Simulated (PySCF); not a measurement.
# C4H12BrPSi2: what the fields show

The calculation's input:

```
{"job": {"xc": "B3LYP", "basis": "6-31G*", "kind": "nmr", "pop": true}, "charge": 0, "multiplicity": 1}
P      4.244497    -0.764484     0.729581
Si     2.012471    -0.622936     0.878939
Si     1.056615     0.675887    -0.806628
C     -0.779416     0.892143    -0.423354
C     -1.832899     0.850416    -1.491140
C     -1.687144    -0.301981    -0.545989
C     -2.728087    -0.541604     0.499570
Br    -1.909816    -1.290823     2.129994
H      4.445506     0.581143     0.488697
H      4.265524    -1.060861    -0.619900
H      1.764436    -0.102425     2.229147
H      1.563135    -2.022167     0.862007
H      1.621989     2.025967    -0.959273
H      1.132612     0.053787    -2.140605
H     -1.008124     1.544349     0.412642
H     -2.697723     1.490082    -1.388660
H     -1.525982     0.703261    -2.515217
H     -1.252936    -1.212820    -0.942917
H     -3.476834    -1.268627     0.186243
H     -3.212971     0.382371     0.811182
```

Command:

```sh
OMP_NUM_THREADS=1 python ens_run.py task.json out
```

Geometry: GFN2-xTB.

Method: PySCF, B3LYP/6-31G*, SCF density, gas phase, non-relativistic.

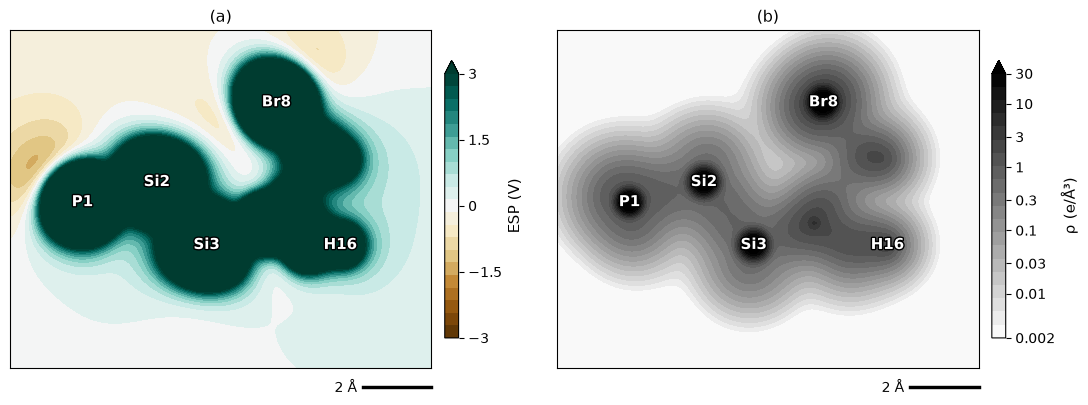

Figure 1. (a) molecular electrostatic potential; (b) electron density on the plane of atoms P1, Si2 and Si3.

Question: What do the fields say about this system?

Answer: Atoms in the plane: P, Si, Br and H.
Si–P (2.24 Å): ρ is about 0.73 e/Å³ halfway.
Si–Si (2.33 Å): ρ is about 0.65 e/Å³ halfway.
Outside the dense part of the molecule the potential is most negative (−1.3 V) near P1.

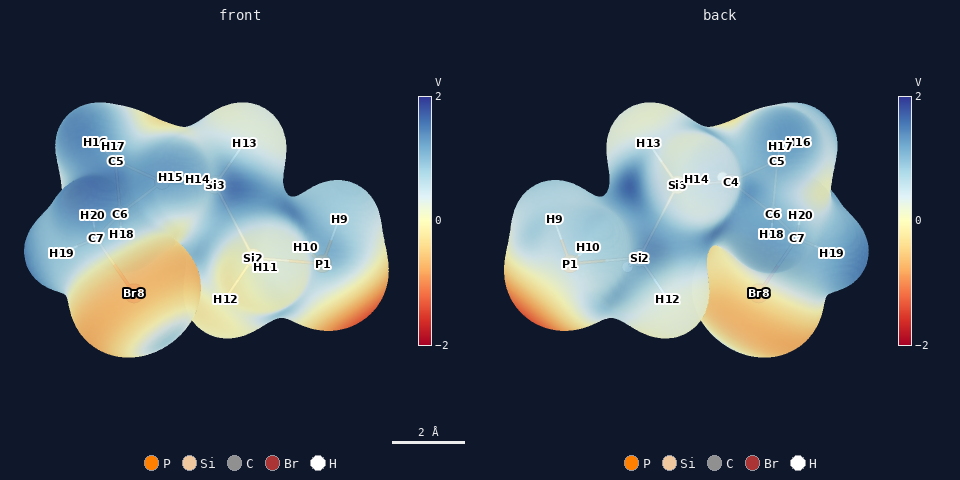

Figure 2. The molecular electrostatic potential painted on the density surface at 0.004 e/bohr³, seen from the front and from behind; the colour scale runs from red (negative) to blue (positive).

Question: Which sites attract a positive test charge, and which a negative one?

Answer: A positive charge is drawn to the negative regions and a negative charge to the positive ones. The most negative region (about −1.2 V, or −28 kcal/mol for a unit charge) lies over P1, the most positive (about +1.6 V, or +37 kcal/mol for a unit charge) over Si3 and H20. Br8 shows a σ-hole: about +0.8 V, or +18 kcal/mol for a unit charge at the tip opposite its bond, against about −0.5 V, or −12 kcal/mol for a unit charge on its flanks.

Question: What dipole moment does the calculation give?

Answer: Its dipole moment is 3.46 D.

The B3LYP/6-31G* NMR shielding run behind this (20 atoms in its input) needed 50 s of wall time on one thread of Arm Neoverse V2, with a peak memory of 0.91 GiB. The host was shared, so the time is rough.
